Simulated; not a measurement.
# TiO2 monolayer (1T): a soft mode frozen in

Which phase does TiO2 monolayer (1T) fall into along its unstable mode, and how much energy does it gain?

Calculated with an electronic-structure code; DFT PBE, scalar-relativistic, plane waves, PAW.

## (1) The structure

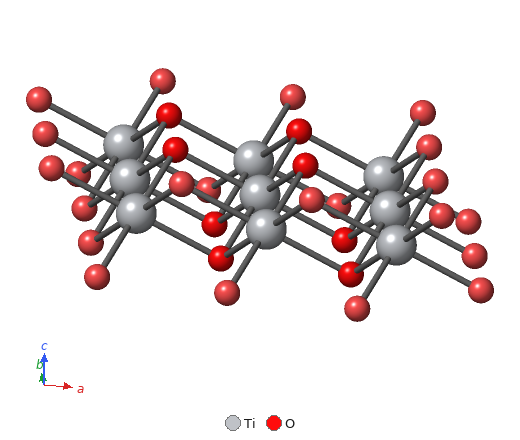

The cell as given, from a free direction (titanium light grey, oxygen red). 2×2×1 cells are drawn. Some periodic images of atoms are drawn too.

The cell holds 3 atoms: 1 Ti and 2 O. Its edges and angles: a = 2.989 Å, b = 2.989 Å, c = 28.308 Å, α = 90.0°, β = 90.0°, γ = 120.0°. Vacuum lies along c.

## (2) Phonons on a q mesh

The cell comes from relaxations at this level that are not shown. Stability and thermal properties need the whole zone. Linear response on a 6×6×1 q mesh gives force constants as far as a supercell of that size would, and the tensors from the zone-centre run are typed in so that the long-range dipole term is interpolated apart.

input.yaml reads:

```yaml
crystal:
  lattice:
    - [2.9894192626, 0.0, 0.0]
    - [-1.4947096313, 2.588913024, 0.0]
    - [0.0, 0.0, 28.308]
  atoms:
    - { symbol: Ti, position: [0.0, 0.0, 0.3532570298] }
    - { symbol: O, position: [0.3333333333, 0.6666666667, 0.3873407215] }
    - { symbol: O, position: [0.6666666667, 0.3333333333, 0.3191733381] }
  periodic: [true, true, false]
kpoints:
  mp_grid: { grid: [12, 12, 1] }
hamiltonian:
  xc: pbe
scf:
  occupations: { method: fixed }
output:
  eigenvalues: true
phonons:
  method: dfpt
  qmesh: [6, 6, 1]
  temperatures: { t_max: 1000, t_step: 50 }
  qpath:
    path:
      - [0.0, 0.0, 0.0]
      - [0.5, 0.0, 0.0]
      - [0.33333333, 0.33333333, 0.0]
      - [0.0, 0.0, 0.0]
    npoints: 10
  isolated: true
  non_analytic_term:
    high_frequency_dielectric_tensor: [[2.0054, 0.0, 0.0], [0.0, 2.0054, 0.0], [0.0, 0.0, 1.1063]]
    born_effective_charges:
      - { species: Ti, tensor: [[7.0319, 0.0, 0.0], [0.0, 7.0319, 0.0], [0.0, 0.0, 0.6979]] }
      - { species: O, tensor: [[-3.5159, 0.0, 0.0], [0.0, -3.5159, 0.0], [0.0, 0.0, -0.349]] }
      - { species: O, tensor: [[-3.5159, 0.0, 0.0], [0.0, -3.5159, 0.0], [0.0, 0.0, -0.349]] }
    source: "zone-centre run at this cell"
```

Run with:

```bash
> dft run input.yaml --threads 8 --pin off --max-ram 14336MiB --backend cpu --events-out ev --progress --plain --runs-dir out
```

Numbers of over 12 decimals in the logs are rounded to 6 here.

Output:

```text
Warning: phonons: the dynamical matrix that this run interpolates holds no multipole term above the dipole-dipole one, and a site of this crystal is no centre of inversion, so its interpolated transverse optical and acoustic branches and sound speeds can stay off near Gamma, and the density of states and the thermodynamics with them. What a run solves at a wave vector of phonons.qpoints, Gamma apart, where the deck admits one, is free of this, and under fd what a larger phonons.supercell samples
Warning: crystal.symmetry: narrowed to the stabiliser of the run's FFT grids — unitary ops 12 → 6. A phonons.method: dfpt run fills in the rows of the dynamical matrix that it does not solve by its symmetry operations, which is exact only for operations that map its FFT grids onto themselves: filled in by any other, the frequencies could depend on the order in which like atoms are typed, or, by more than the grids' own error, on where the crystal sits among the grids' points. Excluded: 6 operations. The run can therefore solve more perturbations, solve them on more k-points, or both, and cost more. [rest of the remark cut]
Engine: dft, aarch64-unknown-linux-gnu
Pseudopotentials: kind: paw
Pseudopotential: Ti, paw, valence charge 12, recommended cutoff 420 eV (normal), Ti.paw
Pseudopotential: O, paw, valence charge 6, recommended cutoff 420 eV (normal), O.paw
Functional definition: PBE
  parameter kappa = 0.804
  parameter beta = 0.066725
  exchange = pbe_x(kappa = kappa, mu = beta*pi^2/3)
  correlation = pbe_c(beta = beta)
Crystal: 3 atoms, lattice volume = 219.085 Å³
Basis set: ecut = 420 eV, 4187 PW (Γ), exchange–correlation on 40×40×384 points (8 copies of the dense FFT grid, shifted against one another)
Bands: 16, of which v1, the nominal top of the filled ones, is band 12 counted from 1 (11 counted from 0)
Symmetry: 12 space group operations
k-points: 19 of 144 (irreducible under 6 space group operations, time reversal used)
Non-local potential: Ti, projectors of the file, l = 0: 3, l = 1: 2, l = 2: 3, l = 3: 1
Non-local potential: O, projectors of the file, l = 0: 2, l = 1: 2, l = 2: 1
PAW form: soft (Blöchl's): semilocal exchange-correlation on the pseudo side does not see the compensation charge
PAW one-centre angular grid: Ti, 590 points (default); XC on 64 Gauss nodes
PAW one-centre angular grid: O, 110 points (default); XC on 64 Gauss nodes
Initial density: superposition of atomic densities (neutral atoms: chi_scale 0, normalization atom), corrected by the library's trained network
Initial wavefunctions: pseudopotential atomic-orbital guess
Functional: x = pbe(κ = 0.804, μ = 0.219515), c = pbe(β = 0.066725)
SCF iter   1: F=—  HF=-3638.318509 eV  |F-HF|=—  |Δ(HF+E_count)|=         —  Δρ=2.18e-3  dr2=4.00e-3  ethr=1.77e-3  ⟨swp⟩=6.1  Hψ=1809  notcnv=0  defer=31
preconditioner: auto → none  [insulator: Δε(μ)=2.711 eV  Ē_g=9.918 eV  n_scr=16 (ndim 8)  ℏωp=10.0 eV  f_vac=0.824  ε∞_Penn≈2.0]
SCF iter   2: F=—  HF=-3638.318753 eV  |F-HF|=—  |Δ(HF+E_count)|=   2.44e-4  Δρ=1.65e-3  dr2=4.98e-3  ethr=1.67e-5  ⟨swp⟩=4.4  Hψ=955  notcnv=0  defer=37
SCF iter   3: F=—  HF=-3638.318479 eV  |F-HF|=—  |Δ(HF+E_count)|=   2.74e-4  Δρ=1.15e-3  dr2=2.62e-3  ethr=1.67e-5  ⟨swp⟩=3.2  Hψ=615  notcnv=0  defer=37
SCF iter   4: F=—  HF=-3638.318274 eV  |F-HF|=—  |Δ(HF+E_count)|=   2.05e-4  Δρ=4.49e-4  dr2=3.75e-4  ethr=1.09e-5  ⟨swp⟩=2.5  Hψ=463  notcnv=0  defer=37
SCF iter   5: F=—  HF=-3638.318312 eV  |F-HF|=—  |Δ(HF+E_count)|=   3.78e-5  Δρ=5.60e-5  dr2=5.10e-6  ethr=1.56e-6  ⟨swp⟩=2.4  Hψ=518  notcnv=0  defer=37
SCF iter   6: F=—  HF=-3638.318316 eV  |F-HF|=—  |Δ(HF+E_count)|=   3.82e-6  Δρ=1.28e-5  dr2=1.24e-7  ethr=2.12e-8  ⟨swp⟩=3.3  Hψ=640  notcnv=0  defer=37
SCF iter   7: F=—  HF=-3638.318387 eV  |F-HF|=—  |Δ(HF+E_count)|=   7.17e-5  Δρ=3.20e-6  dr2=1.61e-8  ethr=5.17e-10  ⟨swp⟩=3.2  Hψ=634  notcnv=0  defer=35
SCF iter   8: F=—  HF=-3638.318387 eV  |F-HF|=—  |Δ(HF+E_count)|=   3.77e-8  Δρ=1.10e-6  dr2=1.63e-9  ethr=6.71e-11  ⟨swp⟩=3.7  Hψ=671  notcnv=0  defer=35
SCF iter   9: F=—  HF=-3638.318387 eV  |F-HF|=—  |Δ(HF+E_count)|=  6.72e-10  Δρ=1.44e-7  dr2=3.24e-11  ethr=6.79e-12  ⟨swp⟩=3.1  Hψ=578  notcnv=0  defer=35
SCF iter  10: F=-3638.318387 eV  HF=-3638.318387 eV  |F-HF|=3.64e-11  |Δ(HF+E_count)|=  5.46e-11  Δρ=2.49e-8  dr2=1.07e-12  ethr=1.00e-12  ⟨swp⟩=16.5  Hψ=2559  notcnv=0
SCF 1 converged in 10 iterations: F = -3638.318387 eV  dr2 = 1.07e-12
  greatest PAW one-centre occupation: 0.999 electrons in one spin orbital (limit 2), on the Ti atom at site 0 (counted from 0), in its partial waves of l = 0
NSCF: frozen V_eff on 19 k-points
NSCF: frozen V_eff on 43 k-points
DFPT response loops at q = (0, 0, 0) (fractional): preconditioner auto → none (the input reference at scf.mixing.eps_inf says where Resta's filter doesn't serve); β = 0.50; Broyden in place of MSR1
NSCF: frozen V_eff on 156 k-points
DFPT response loops at q = (0, 0.166667, 0) (fractional): mixed as the last ones told, above
NSCF: frozen V_eff on 156 k-points
DFPT response loops at q = (0, 0.333333, 0) (fractional): mixed as the last ones told, above
NSCF: frozen V_eff on 86 k-points
DFPT response loops at q = (0, -0.5, 0) (fractional): mixed as the last ones told, above
NSCF: frozen V_eff on 288 k-points
DFPT response loops at q = (0.166667, 0.166667, 0) (fractional): mixed as the last ones told, above
NSCF: frozen V_eff on 288 k-points
DFPT response loops at q = (0.166667, 0.333333, 0) (fractional): mixed as the last ones told, above
NSCF: frozen V_eff on 156 k-points
DFPT response loops at q = (0.333333, 0.333333, 0) (fractional): mixed as the last ones told, above
SCF converged after 10 iterations
Free energy (F): -3638.318387 eV
Harris-Foulkes:  -3638.318387 eV  (|F-HF|=3.64e-11)
Internal energy: -3638.318387 eV  (E = F + TS)
E sigma→0 (E₀):  -3638.318387 eV
Fermi energy:    -8.307678 eV
--- Per-component energies (eV) ---
  E_band       = -597.985320
  E_kinetic    = 622.114210
  E_local      = -42782.825945  (includes V_loc(G=0)·N_el)
  E_nonlocal   = 98.328449
  E_hartree    = 21006.796720
  E_xc         = -246.083088
  E_vxc        = -311.591885  (∫ρ·V_xc dr)
  E_paw        = -1360.703550  (= ΣΔE_a)
  E_vpaw       = -237.608675  (= ΣTr[D̂ρ^β])
  E_aug_tail   = 0.005130  (compensation charges beyond the density's cutoff)
  E_ewald      = 19024.049687
  E_smearing   = -0.000000  (= −TS)
  E_closure    = -0.000000  (closes the sum)
  Σ components = -3638.318387   (vs F -3638.318387, Δ=0.00e0)
--- Band table (eV; the first three rows and the last of 19) ---
  k-point 0: bands = [... 8 lower, -11.9082, -8.9351, -8.4712, -8.4712, -5.5804, -5.5804, -3.8743, -1.3977]
  k-point 1: bands = [... 8 lower, -11.8277, -8.8789, -8.7338, -8.6256, -5.4807, -5.4140, -3.9013, -1.6472]
  k-point 2: bands = [... 8 lower, -11.5624, -9.6225, -8.9632, -8.4798, -5.3112, -5.0555, -3.9935, -2.0954]
  k-point 18: bands = [... 8 lower, -11.0600, -9.7211, -9.7211, -9.3598, -5.3714, -4.3059, -4.3059, -2.0043]
--- Phonons (Γ-DFPT): 6 representative perturbations + reference (Σ response iterations 32) ---
  ASR residual: 2.921e-5 → 0.000e0 eV/Å²; symmetrization residual: 6.528e-6 eV/Å²
  The last average, over the group as it would stand without the narrowing to the FFT grids, took up to 3.278e-7 eV/Å² of the zone centre's force constants
  ASR residual per site (eV/Å²): 2.14e-5 2.88e-5 2.92e-5
  Γ frequencies (cm⁻¹): 0.00 0.00 0.00 113.24 113.24 480.22 480.22 576.97 617.41
--- Phonons (arbitrary-q DFPT): 7 irreducible q on the 6×6×1 mesh ---
  q = [0.0000, 0.0000, 0.0000] (star 1, of the zone-centre solve; hermiticity 4.86e-7, symmetrization 4.13e-13, taken by the last average 1.22e-8): -0.00 -0.00 -0.00 113.24 113.24 480.22 480.22 576.97 617.41
  q = [0.0000, 0.1667, 0.0000] (star 6, 9 solved perturbations on 78 of 144 k-point pairs; hermiticity 4.44e-7, symmetrization 1.99e-9, taken by the last average 1.05e-7): 33.82 68.32 188.96 196.35 448.87 465.42 560.00 568.09 672.39
  q = [0.0000, 0.3333, 0.0000] (star 6, 9 solved perturbations on 78 of 144 k-point pairs; hermiticity 3.02e-7, symmetrization 4.34e-9, taken by the last average 2.16e-8): 45.45 70.29 255.82 306.40 421.33 432.09 515.89 556.57 665.94
  q = [0.0000, -0.5000, 0.0000] (star 3, 9 solved perturbations on 43 of 144 k-point pairs; hermiticity 1.87e-5, symmetrization 1.37e-5, taken by the last average 8.86e-8): -115.00 -19.92 245.24 380.03 389.17 451.82 501.31 577.15 635.53
  q = [0.1667, 0.1667, 0.0000] (star 6, 6 solved perturbations in 666 linear systems a pass and spin channel, the states on 144 of 144 k-point pairs; hermiticity 2.26e-7, symmetrization 7.01e-11, taken by the last average 4.18e-8): 37.55 103.79 280.18 297.48 383.26 452.36 538.71 551.71 665.74
  q = [0.1667, 0.3333, 0.0000] (star 12, 9 solved perturbations on 144 of 144 k-point pairs: no pair is spared here; hermiticity 1.67e-7, symmetrization 0.00e0, taken by the last average 4.97e-8): -106.38 172.79 276.83 353.39 384.95 470.57 508.28 549.26 634.71
  q = [0.3333, 0.3333, 0.0000] (star 2, 6 solved perturbations in 327 linear systems a pass and spin channel, the states on 78 of 144 k-point pairs; hermiticity 2.94e-5, symmetrization 1.46e-5, taken by the last average 2.48e-7): -131.08 286.46 286.46 318.64 438.69 438.69 522.18 522.18 618.23
  sum rule: each row above includes the acoustic sum rule's correction from the zone centre's row sums; it moved no ω² by more than (0.70 cm⁻¹)²
  mesh force constants: q→R imaginary residual 1.54e-18; ASR residual 2.921e-5 → 0.000e0 eV/Å²; symmetrization residual 7.303e-15 eV/Å²
  interpolated dispersion: 31 rows × 9 modes
  density of states and harmonic sums: on the 24×24×1 q-mesh, interpolated from the force constants of a 6×6×1 supercell (with the dipole–dipole term of supplied tensors)
  largest difference from the sums on the solved wave vectors: F 7.56e-4 eV, S 1.79e-6 and C_V 1.26e-6 eV/K
  zero-point energy: 0.203421 eV/cell   skipped modes (ω ≤ 0): 40, of them read as no rigid motion or as one in doubt: 37 (6.285e-1 modes/cell left out, lowest -131.08 cm⁻¹)   left out of the sums: 7.04e-2 of the cell's modes: C_V's classical limit lies that fraction below 3 k_B per atom; for a crystal, a wire or a layer, F and S can be off by more, and a phonons.interpolated_qmesh denser along its periods is the remedy for the sampling
```

It took 2.6 min on 8 threads of Arm Neoverse V2, shared host; peak memory 1.5 GiB.

In the SCF lines HF is the Harris–Foulkes energy and dr2 the Hartree energy of the density residual, in eV; the loop may stop once dr2 is under the threshold and the program's other checks hold. Hψ counts applications of the Hamiltonian.

This step gave:

```
gap on the k-mesh                                       : 2.727 eV
sum-rule residual before enforcement                    : 2.92e-5 eV/Å²
lowest frequency on the path                            : -131.1 cm⁻¹
point group                                             : -3m
highest frequency on the path or at a solved wavevector : 683.7 cm⁻¹
area per atom                                           : 2.58 Å²
highest optical mode at the zone centre (no LO-TO term) : 617.4 cm⁻¹
lowest optical zone-centre mode                         : 113.2 cm⁻¹
lowest mode on the q mesh (acoustic modes at Γ apart)   : -131.1 cm⁻¹
```

Frequencies (cm⁻¹) solved at each irreducible wavevector; negative means imaginary. Frequencies by wavevector, by row:

```tsv
q in reciprocal lattice units	star	mode 1	mode 2	mode 3	mode 4	mode 5	mode 6	mode 7	mode 8	mode 9
0 0 0	1	0	0	0	113.2	113.2	480.2	480.2	577	617.4
0 0.1667 0	6	33.8	68.3	189	196.3	448.9	465.4	560	568.1	672.4
0 0.3333 0	6	45.5	70.3	255.8	306.4	421.3	432.1	515.9	556.6	665.9
0 -0.5 0	3	-115	-19.9	245.2	380	389.2	451.8	501.3	577.1	635.5
0.1667 0.1667 0	6	37.5	103.8	280.2	297.5	383.3	452.4	538.7	551.7	665.7
0.1667 0.3333 0	12	-106.4	172.8	276.8	353.4	384.9	470.6	508.3	549.3	634.7
0.3333 0.3333 0	2	-131.1	286.5	286.5	318.6	438.7	438.7	522.2	522.2	618.2
```

Interpolated from a 6×6×1 q mesh, with the LO-TO term (at Γ the limit along the path; where Γ stands inside the path, tables give the limit on arrival). Phonon branches along the path, in cm⁻¹:

```tsv
point	branch 1	branch 2	branch 3	branch 4	branch 5	branch 6	branch 7	branch 8	branch 9
Γ	0	0	0	113	113	480	480	577	617
M	-115	-20	245	380	389	452	501	577	636
K	-131	286	286	319	439	439	522	522	618
Γ	0	0	0	113	113	480	480	577	617
```

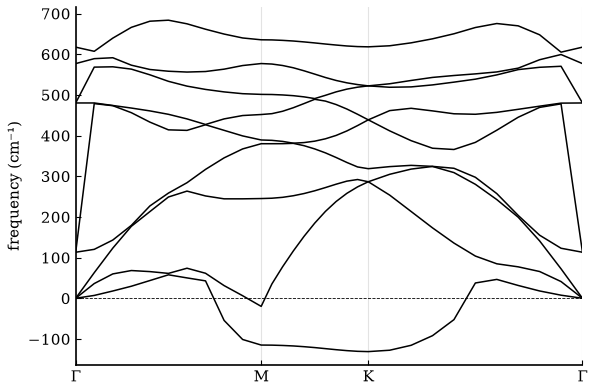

Phonon branches along the path.

Symmetry leaves 7 wavevectors to solve. The lowest mode among them, the acoustic zeros apart, lies at q = (0.333, 0.333, 0) and is imaginary, 131.1i cm⁻¹, so the energy falls along it.

## (3) The mode frozen in, largest atomic shift 0 Å

The mode followed lies at q = (0.333, 0.333, 0) with frequency 131.1i cm⁻¹, the softest among the wavevectors solved. At small amplitude the distorted cell has space group no. 147 by a symmetry search on the positions. The undistorted cell that holds it gives the zero of energy on the same k mesh.

System of this step: TiO2 monolayer (1T). The cell holds 9 atoms: 3 Ti and 6 O. Cell: a = 5.178 Å, b = 5.178 Å, c = 28.308 Å, α = 90.0°, β = 90.0°, γ = 60.0°. It derives from TiO2. Vacuum lies along c.

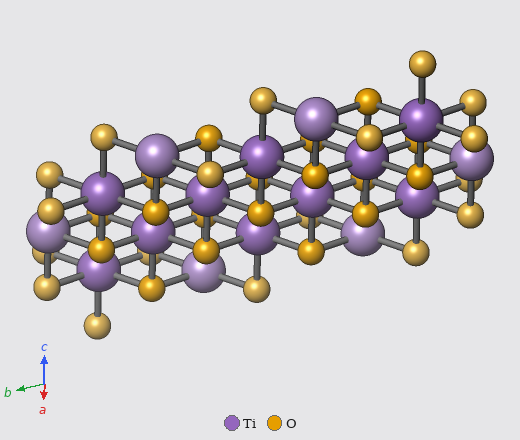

The cell of this step (titanium purple, oxygen orange). 1×2×1 cells are drawn. Some periodic images of atoms are drawn too.

input.yaml reads:

```yaml
crystal:
  lattice:
    - [4.4841288939, 2.588913024, 0.0]
    - [0.0, 5.1778260479, 0.0]
    - [0.0, 0.0, 28.308]
  atoms:
    - { symbol: Ti, position: [0.0, 1.0, 0.3532570298] }
    - { symbol: Ti, position: [0.3333333333, 0.3333333333, 0.3532570298] }
    - { symbol: Ti, position: [0.6666666667, 0.6666666667, 0.3532570298] }
    - { symbol: O, position: [0.0, 0.3333333333, 0.3873407215] }
    - { symbol: O, position: [0.3333333333, 0.6666666667, 0.3873407215] }
    - { symbol: O, position: [0.6666666667, 1.0, 0.3873407215] }
    - { symbol: O, position: [0.3333333333, 1.0, 0.3191733381] }
    - { symbol: O, position: [0.6666666667, 0.3333333333, 0.3191733381] }
    - { symbol: O, position: [1.0, 0.6666666667, 0.3191733381] }
  periodic: [true, true, false]
kpoints:
  mp_grid: { grid: [6, 6, 1] }
hamiltonian:
  xc: pbe
scf:
  occupations: { method: gaussian, width: 0.02 }
output:
  forces: true
  stress: true
  eigenvalues: true
```

Output:

```text
[...]
Crystal: 9 atoms, lattice volume = 657.256 Å³
Basis set: ecut = 420 eV, 12833 PW (Γ), exchange–correlation on 72×72×384 points (8 copies of the dense FFT grid, shifted against one another)
Bands: 45, of which v1, the nominal top of the filled ones, is band 36 counted from 1 (35 counted from 0)
Symmetry: 36 space group operations
[...]
k-points: 7 of 36
[...]
k-point 0: bands = [... 32 lower, -9.3598, -8.9351, -8.4711, -8.4711, -5.5805, -5.5805, -5.3714, -5.3714, ... 5 higher]
  k-point 1: bands = [... 32 lower, -9.0448, -8.9069, -8.8201, -8.6202, -5.4346, -5.3833, -5.3025, -5.2441, ... 5 higher]
  k-point 2: bands = [... 32 lower, -9.2567, -8.9722, -8.5991, -8.3705, -5.2771, -5.1066, -5.0690, -4.9458, ... 5 higher]
  k-point 6: bands = [... 32 lower, -9.4737, -8.4945, -8.4945, -8.4945, -5.1675, -5.1675, -5.1675, -4.5666, ... 5 higher]
[key lines of the parts left out:]
SCF converged after 7 iterations
Free energy (F): -10914.955236 eV
Fermi energy:    -6.943994 eV
P = ½ c Tr σ = -0.0014 N/m
```

Run time: 1.7 s. Hardware: 8 threads; peak memory 1.4 GiB.

Numbers from this step:

```yaml
energy_from_the_undistorted_cell: 0 meV/atom
```

## (4) The mode frozen in, largest atomic shift 0.22 Å

The atoms are moved along the unstable eigenvector, the largest shift by 0.22 Å, with the cell fixed.

input.yaml reads:

```yaml
crystal:
  lattice:
    - [4.4841288939, 2.588913024, 0.0]
    - [0.0, 5.1778260479, 0.0]
    - [0.0, 0.0, 28.308]
  atoms:
    - { symbol: Ti, position: [4.19e-07, 0.999999581, 0.3454853752] }
    - { symbol: Ti, position: [0.3333333333, 0.3333333333, 0.3532569326] }
    - { symbol: Ti, position: [0.6666662477, 0.6666670856, 0.3610284998] }
    - { symbol: O, position: [-0.0018813095, 0.3370958617, 0.3873407302] }
    - { symbol: O, position: [0.3370958617, 0.6647854278, 0.3873407128] }
    - { symbol: O, position: [0.6647851748, 0.998118847, 0.3873407215] }
    - { symbol: O, position: [0.329570805, 1.0018811047, 0.3191733468] }
    - { symbol: O, position: [0.6685479055, 0.329570805, 0.3191733295] }
    - { symbol: O, position: [1.001881153, 0.6685481585, 0.3191733381] }
  periodic: [true, true, false]
kpoints:
  mp_grid: { grid: [6, 6, 1] }
hamiltonian:
  xc: pbe
scf:
  occupations: { method: gaussian, width: 0.02 }
output:
  forces: true
  stress: true
  eigenvalues: true
```

Output:

```text
[...]
k-point 0: bands = [... 32 lower, -9.3299, -8.9833, -8.4682, -8.4682, -5.2904, -5.2904, -5.2011, -4.8725, ... 5 higher]
  k-point 1: bands = [... 32 lower, -9.0652, -8.8671, -8.7669, -8.5964, -5.1989, -5.1062, -5.0904, -4.7871, ... 5 higher]
  k-point 2: bands = [... 32 lower, -9.1249, -8.9649, -8.5713, -8.4043, -5.0851, -4.8442, -4.8256, -4.6260, ... 5 higher]
  k-point 7: bands = [... 32 lower, -9.3652, -8.5030, -8.5030, -8.4032, -4.9040, -4.9040, -4.8824, -4.4748, ... 5 higher]
[key lines of the parts left out:]
SCF converged after 8 iterations
Free energy (F): -10915.002896 eV
Fermi energy:    -6.783774 eV
P = ½ c Tr σ = 1.0116 N/m
```

It took 2.1 s on 8 threads; peak memory 1.6 GiB.

Numbers from this step:

* gap on the k-mesh: 2.987 eV
* energy from the undistorted cell: -5.296 meV/atom

The energy, extrapolated to zero smearing, is -5.30 meV/atom against the undistorted cell.

## (5) Energy along the mode, all amplitudes (two of the runs are shown above)

An imaginary frequency means negative curvature, so the energy should fall and then rise again as anharmonic terms take over.

This step gave:

```
depth at the lowest point sampled  : 5.296 meV/atom
largest atomic shift at that point : 0.22 Å
```

The energy from the parent by largest atomic shift:

```tsv
largest atomic shift (Å)	energy from the parent (meV/atom)
0.000	0
0.040	-0.526
0.080	-1.94
0.140	-4.62
0.220	-5.30
0.320	7.54
```

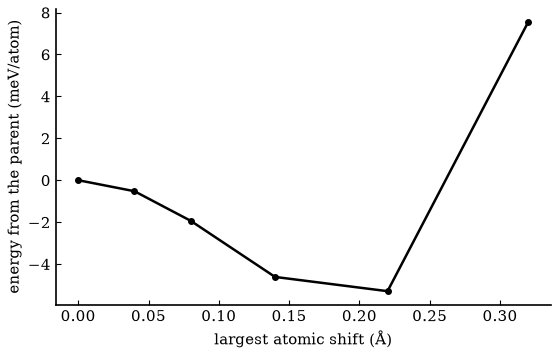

Energy from the parent against largest atomic shift.

Displacement at unit largest shift by atom:

```tsv
atom	x (Å)	y (Å)	z (Å)	size
Ti1	0.00	0.00	-1.00	1.00
Ti2	0.00	0.00	0.00	0.00
Ti3	0.00	0.00	1.00	1.00
O4	-0.04	0.07	0.00	0.08
O5	0.08	0.00	0.00	0.08
O6	-0.04	-0.07	0.00	0.08
O7	-0.08	0.00	0.00	0.08
O8	0.04	-0.07	0.00	0.08
O9	0.04	0.07	0.00	0.08
```

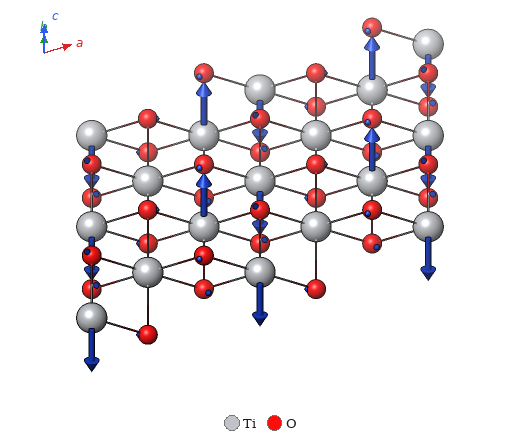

Displacement at unit largest shift as arrows, the longest 1 Å. 2×2×1 cells are drawn. Some periodic images of atoms are drawn too.

The lowest of the steps tried is at 0.22 Å, 5.30 meV/atom below the parent; the bottom of the well need not coincide with a step.

(Part 1 of 2 ends here.)

[Logs are printed without paths, hosts, clocks, repeated set-up lines and the standing remarks that a program may print on its own settings, such as how far it seeks lower states.]

[Hosts, paths, dates, database ids (printed as entryN), source tags and the programs' standing remarks are cut or masked in the printed files.]
